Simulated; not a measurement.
C₃H₅Ge (SMILES C=C[CH]=[GeH-]) (charge −1)

The calculation's input:

```
crystal:
  periodic: [false, false, false]
  atoms:
    - {symbol: C, position_ang: [-0.774130, -0.134234, -1.573115]}
    - {symbol: C, position_ang: [1.125506, 0.433252, -0.016091]}
    - {symbol: C, position_ang: [-0.234988, 0.151104, -0.353992]}
    - {symbol: Ge, position_ang: [1.657040, 0.802444, 1.735286]}
    - {symbol: H, position_ang: [-0.938136, 0.168944, 0.494895]}
    - {symbol: H, position_ang: [-0.154249, -0.174415, -2.474547]}
    - {symbol: H, position_ang: [1.832250, 0.416956, -0.859236]}
    - {symbol: H, position_ang: [-1.842882, -0.332196, -1.690613]}
    - {symbol: H, position_ang: [3.232097, 1.014735, 1.411292]}
basis:
  gaussian:
    orbitals: def2-TZVPD
total_charge: -1
hamiltonian:
  xc: pbe0
output: {forces: true, orbitals: {seedname: orbitals}}
```

Run with:

```sh
dft run input.yaml --threads 2 --pin off --max-ram 4350MiB --events-out events.jsonl --progress --plain --runs-dir runs
```

Geometry: PBE0-D3(BJ)/def2-SVPD.

These are results of an electronic-structure code, isolated molecule in a Gaussian basis; Kohn-Sham density functional theory, functional PBE0, not measurements.

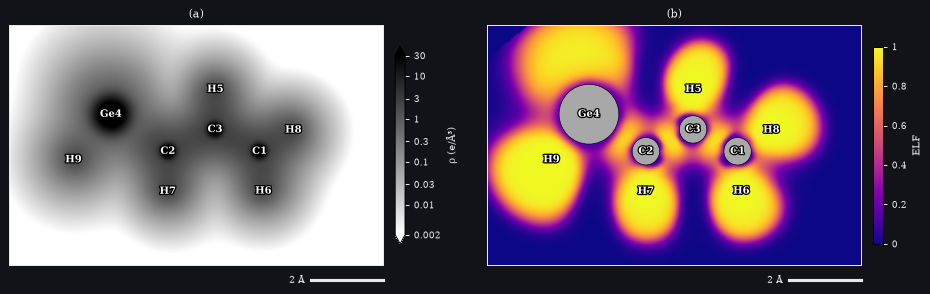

Figure 1. (a) total electron density; (b) ELF on the molecular plane. Grey discs cover the atomic cores in the ELF map.

**Describe what can be read from this map.**

- The section cuts through C, Ge and H sites.
- C–C (1.36 Å): ρ is about 2.2 e/Å³ halfway; the ELF peaks at about 0.95 between the atoms: localised, covalent bonding.
- C–Ge (1.87 Å): ρ is about 0.96 e/Å³ halfway; the ELF peaks at about 0.90 in the valence shell of C, 0.7 Å from its nucleus, and is about 0.55 at the midpoint.
- C–H (1.09 Å): ρ at the midpoint is about 2 e/Å³; the ELF climbs to about 1 towards the hydrogen, as it does in any bond to H; a covalent bond by its length.
- C–C (1.43 Å): the density is about 2 e/Å³ at the midpoint; the ELF peaks at about 0.95 between the atoms: localised, covalent bonding.
- Ge–H (1.62 Å): the density is about 0.85 e/Å³ at the midpoint; the ELF climbs to about 1 towards the hydrogen.

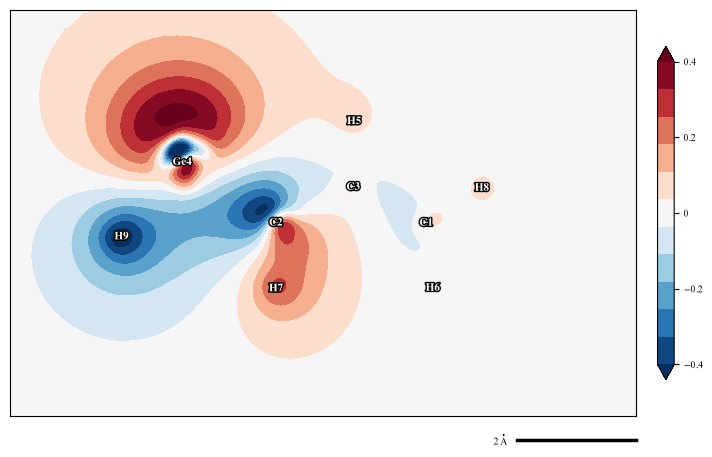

Figure 2. The HOMO−1 on the molecular plane (values in Å⁻³ᐟ²; the overall sign is arbitrary).

**Where does this orbital lie, and at what energy?**

Its weight (Hirshfeld) is mainly on Ge4 (about 70 %), H9 (about 10 %) and C2 (about 10 %); it is symmetric in the molecular plane (an in-plane orbital: σ, lone-pair or in-plane π type). Its energy is −1.09 eV.

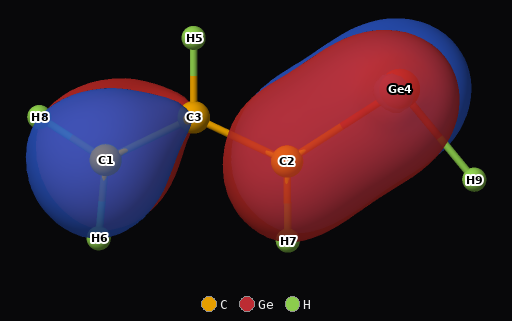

Figure 3. The HOMO at ±0.1 Å⁻³ᐟ² (red and blue are the two phases), seen across its widest extent.

**Where does this orbital lie, and at what energy?**

Its weight (Hirshfeld) is mainly on C2 (about 30 %), Ge4 (about 30 %), C1 (about 25 %) and C3 (about 10 %); it changes sign across the molecular plane (π type); π-bonding across C1–C3 and C2–Ge4. Its energy is −0.54 eV.

Cost: the run behind this (9 atoms in its input) took 12 s of wall time on 2 threads of Intel Xeon at 2.5 GHz (Skylake/Cascade Lake). The host was shared, so the time is rough. The program was a development build.
